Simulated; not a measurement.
**Single-point calculation, with input and output: AcSi$_{2}$**

The run: single-point calculation of AcSi$_{2}$ (slab, 12 atoms in the cell). Method and program: DFT PBE, scalar-relativistic, plane waves, PAW.

The run did not end well. It belongs to a series of runs on one base structure; here: bands of the relaxed slab.

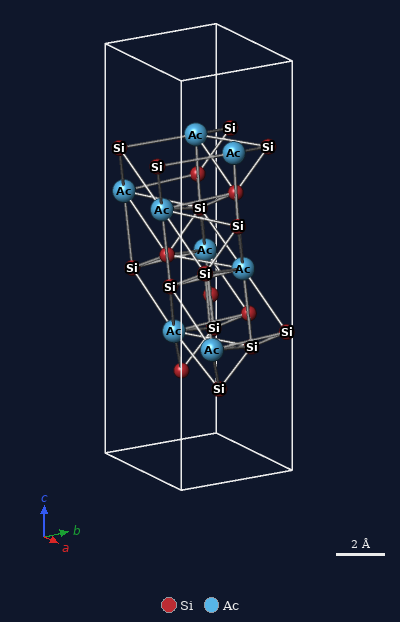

Figure 1. The input geometry (ball-and-stick view of the 2 × 1 repeat of the cell, with the vacuum cut short, seen slightly off an axis).

### The input
```yaml
crystal:
  lattice:
    - [4.2185570283, 0.0, 0.0]
    - [-2.1092785142, 5.8828650484, 0.0]
    - [0.0, 0.0, 25.9767411202]
  atoms:
    - { symbol: Si, position: [0.2922618196, 0.5864644868, 0.2976542702] }
    - { symbol: Si, position: [0.416581938, 0.8348260582, 0.3633018851] }
    - { symbol: Ac, position: [0.6914039861, 0.3840109657, 0.3811208435] }
    - { symbol: Si, position: [0.9785162529, 0.9585503803, 0.4005326521] }
    - { symbol: Si, position: [0.1042439314, 0.2086968179, 0.4732091883] }
    - { symbol: Ac, position: [0.3848791416, 0.7693364143, 0.49284374] }
    - { symbol: Si, position: [0.6653805225, 0.3307633439, 0.5078583228] }
    - { symbol: Si, position: [0.7924982889, 0.5838901315, 0.5809849616] }
    - { symbol: Ac, position: [0.073028032, 0.14532079, 0.600879975] }
    - { symbol: Si, position: [0.3562200818, 0.7112368939, 0.6191710046] }
    - { symbol: Si, position: [0.4824958043, 0.9632094845, 0.6903886698] }
    - { symbol: Ac, position: [0.7761480517, 0.5510099344, 0.7022876247] }
basis:
  ecutwfc: 600
  ecutrho_ratio: 5
kpoints:
  mp_grid: { grid: [9, 6, 1] }
  band_path:
    path: [[0.5, 0, 0], [0, 0, 0], [0, 0.5, 0], [0.5, 0.5, 0], [0, 0, 0]]
    npoints: 12
hamiltonian:
  xc: pbe
scf:
  occupations: { method: gaussian, width: 0.1 }
  n_extra_bands: 50
output:
  forces: true
  eigenvalues: true
  hubbard: { sites: [{ species: Ac, l: f }] }
  populations: true
  fatbands: true
  write_density: true
  write_potential: true
  elf: true
  volumetric_format: npy
efield:
  axis: 3
  dipole_correction: true
  ramp_width: 0.04
```

Run as:
```bash
dft run input.yaml --threads 2 --pin off --max-ram 5632MiB --backend cpu --events-out ev --progress --plain --runs-dir out
```

### The program's output
```
Ac: projections on atomic orbitals take those of the free atom [Xe 4f14] 5d10 5f0 6s2 6p6 6d1 7s2, of charge +0.00 (hamiltonian.pseudopotentials.projection_atoms); the dataset's partial waves leave at most 8.6e-6 of an orbital's norm unspanned inside its sphere
scf.n_extra_bands = 50 over 58 filled bands (N_el = 116.0): the run solves 108 bands
Engine: dft, aarch64-unknown-linux-gnu
Pseudopotentials: kind: paw
Pseudopotential: Si, paw, valence charge 4, recommended cutoff 420 eV (normal), Si.paw
Pseudopotential: Ac, paw, valence charge 21, recommended cutoff 590 eV (normal), Ac.paw
Functional definition: PBE
  parameter kappa = 0.804
  parameter beta = 0.06672455060314922
  exchange = pbe_x(kappa = kappa, mu = beta*pi^2/3)
  correlation = pbe_c(beta = beta)
Crystal: 12 atoms, lattice volume = 644.670 Å³
Basis set: ecut = 600 eV, 21557 PW (Γ), exchange–correlation on 80×120×480 points (8 copies of the dense FFT grid, shifted against one another)
Bands: 108, of which v1, the nominal top of the filled ones, is band 58 counted from 1 (57 counted from 0)
Symmetry: 1 space group operations
Space group: P1 (ITA 1), of the structure as read, at distance tolerance 8.6e-5 Å
k-points: 28 of 54 (time reversal used)
Non-local potential: Si, projectors of the file, l = 0: 2, l = 1: 2, l = 2: 2
Non-local potential: Ac, projectors of the file, l = 0: 3, l = 1: 3, l = 2: 3, l = 3: 3
PAW form: soft (Blöchl's): semilocal exchange-correlation on the pseudo side does not see the compensation charge
PAW one-centre angular grid: Si, 110 points (default); XC on 64 Gauss nodes
PAW one-centre angular grid: Ac, 590 points (default); XC on 64 Gauss nodes
Initial density: superposition of atomic densities (neutral atoms: chi_scale 0, normalization atom)
Initial wavefunctions: pseudopotential atomic-orbital guess
Functional: x = pbe(κ = 0.804, μ = 0.2195149727645171), c = pbe(β = 0.06672455060314922)
SCF iter   1: F=—  HF=-69230.662268 eV  |F-HF|=—  |Δ(HF+E_count)|=         —  Δρ=1.93e-2  dr2=1.90e1  ethr=3.10e-3  p=0.000 e·Å  D=3.89e-9 V/Å  ΔV_dip=-0.00 eV  dr2_dipole=1.75e-1  V_vac-E_F(+/−)=6.59/6.59 eV  ⟨swp⟩=9.1  Hψ=18280  notcnv=0  defer=859
efield: sawtooth ramp at fractional position 0.9800 (placed from the atoms, in the widest stretch of the axis that holds none; the zero of the levels goes with the place), width 0.0400; the density the first Hamiltonian is built on has a dipole p = 0.000 e·Å; the dipole correction subtracts the counter field D = 3.89e-9 V/Å, which shifts the + side's vacuum level by -0.00 eV against the − side's; the planar-averaged density in the ramp window peaks in size at 1.3e-7 e/Å³
preconditioner: auto → LDOS  [metal: Δε(μ)=0.012 eV  Ē_g=12.454 eV  σ=0.100 eV  W_gap=0.07  n_scr=90 (ndim 8)  ℏωp=12.1 eV  f_vac=0.463  D(μ)=5.98/eV (n_scr^D=24)  β→1.0]
SCF iter   2: F=—  HF=-69230.817205 eV  |F-HF|=—  |Δ(HF+E_count)|=   1.55e-1  Δρ=1.88e-2  dr2=7.73e1  ethr=3.10e-3  p=0.672 e·Å  D=1.88e-1 V/Å  ΔV_dip=-4.90 eV  dr2_dipole=4.86e1  V_vac-E_F(+/−)=-0.05/4.85 eV  ⟨swp⟩=4.4  Hψ=5461  notcnv=0  defer=1195  recentre
SCF iter   3: F=—  HF=-69228.342113 eV  |F-HF|=—  |Δ(HF+E_count)|=    2.48e0  Δρ=8.84e-3  dr2=5.70e0  ethr=3.10e-3  p=0.046 e·Å  D=1.29e-2 V/Å  ΔV_dip=-0.33 eV  dr2_dipole=1.25e0  V_vac-E_F(+/−)=5.19/5.52 eV  ⟨swp⟩=4.2  Hψ=5764  notcnv=0  defer=1172
SCF iter   4: F=—  HF=-69227.629471 eV  |F-HF|=—  |Δ(HF+E_count)|=   7.13e-1  Δρ=2.67e-3  dr2=1.15e0  ethr=3.10e-3  p=0.095 e·Å  D=2.65e-2 V/Å  ΔV_dip=-0.69 eV  dr2_dipole=8.82e-1  V_vac-E_F(+/−)=4.16/4.85 eV  ⟨swp⟩=2.6  Hψ=3801  notcnv=0  defer=1201
SCF iter   5: F=—  HF=-69227.527425 eV  |F-HF|=—  |Δ(HF+E_count)|=   1.02e-1  Δρ=1.17e-3  dr2=3.07e-1  ethr=9.92e-4  p=0.179 e·Å  D=5.04e-2 V/Å  ΔV_dip=-1.31 eV  dr2_dipole=2.73e-1  V_vac-E_F(+/−)=3.48/4.79 eV  ⟨swp⟩=2.2  Hψ=2610  notcnv=0  defer=1205
SCF iter   6: F=—  HF=-69227.498040 eV  |F-HF|=—  |Δ(HF+E_count)|=   2.94e-2  Δρ=5.22e-4  dr2=1.12e-2  ethr=2.64e-4  p=0.302 e·Å  D=8.47e-2 V/Å  ΔV_dip=-2.20 eV  dr2_dipole=1.04e-3  V_vac-E_F(+/−)=2.61/4.81 eV  ⟨swp⟩=2.5  Hψ=2678  notcnv=0  defer=1205
SCF iter   7: F=—  HF=-69227.499366 eV  |F-HF|=—  |Δ(HF+E_count)|=   1.33e-3  Δρ=4.72e-4  dr2=2.40e-2  ethr=9.70e-6  p=0.355 e·Å  D=9.97e-2 V/Å  ΔV_dip=-2.59 eV  dr2_dipole=1.84e-2  V_vac-E_F(+/−)=2.20/4.79 eV  ⟨swp⟩=2.9  Hψ=3761  notcnv=0  defer=1202
SCF iter   8: F=—  HF=-69227.497484 eV  |F-HF|=—  |Δ(HF+E_count)|=   1.88e-3  Δρ=1.10e-4  dr2=1.15e-3  ethr=9.70e-6  p=0.336 e·Å  D=9.43e-2 V/Å  ΔV_dip=-2.45 eV  dr2_dipole=3.62e-4  V_vac-E_F(+/−)=2.33/4.78 eV  ⟨swp⟩=2.0  Hψ=2861  notcnv=0  defer=1200
SCF iter   9: F=—  HF=-69227.497455 eV  |F-HF|=—  |Δ(HF+E_count)|=   2.92e-5  Δρ=2.75e-5  dr2=9.61e-5  ethr=9.88e-7  p=0.332 e·Å  D=9.32e-2 V/Å  ΔV_dip=-2.42 eV  dr2_dipole=6.94e-5  V_vac-E_F(+/−)=2.36/4.79 eV  ⟨swp⟩=2.1  Hψ=2221  notcnv=0  defer=1200
SCF iter  10: F=—  HF=-69227.497877 eV  |F-HF|=—  |Δ(HF+E_count)|=   4.23e-4  Δρ=1.21e-5  dr2=4.13e-6  ethr=8.29e-8  p=0.329 e·Å  D=9.24e-2 V/Å  ΔV_dip=-2.40 eV  dr2_dipole=2.82e-6  V_vac-E_F(+/−)=2.39/4.79 eV  ⟨swp⟩=2.1  Hψ=3658  notcnv=0  defer=1204
SCF iter  11: F=—  HF=-69227.497878 eV  |F-HF|=—  |Δ(HF+E_count)|=   4.86e-7  Δρ=4.85e-6  dr2=3.05e-7  ethr=3.56e-9  p=0.329 e·Å  D=9.23e-2 V/Å  ΔV_dip=-2.40 eV  dr2_dipole=2.60e-10  V_vac-E_F(+/−)=2.39/4.79 eV  ⟨swp⟩=2.1  Hψ=3577  notcnv=0  defer=1202
SCF iter  12: F=-69227.497878 eV  HF=-69227.497878 eV  |F-HF|=4.39e-8  |Δ(HF+E_count)|=   7.43e-8  Δρ=1.26e-6  dr2=6.00e-8  ethr=8.62e-11  p=0.329 e·Å  D=9.23e-2 V/Å  ΔV_dip=-2.40 eV  dr2_dipole=1.58e-8  V_vac-E_F(+/−)=2.39/4.79 eV  ⟨swp⟩=34.7  Hψ=41622  notcnv=0
SCF 1 converged in 12 iterations: F = -69227.497878 eV  dr2 = 6.00e-8
  greatest PAW one-centre occupation: 0.994 electrons in one spin orbital (limit 2), on the Ac atom at site 11 (counted from 0), in its partial waves of l = 2
```

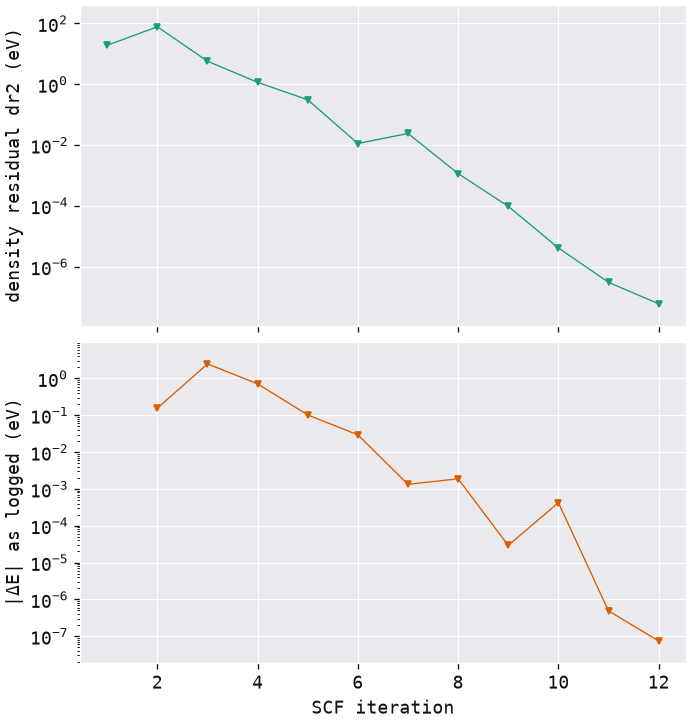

Figure 2. Convergence of the self-consistent field: density residual dr2 and size of the energy change against the SCF iteration. The run ended after 12 iterations.

```
NSCF: frozen V_eff on 49 k-points
```

### Outcome

```tsv
quantity	value
outcome	stopped at the time limit
hardware	2 threads of Arm Neoverse V1, 24 GiB of memory available, shared host
wall time	13 min (CPU time 26 min)
peak memory	4.4 GiB
```

### What went wrong

The run was cut off by its time limit, so the output is incomplete.
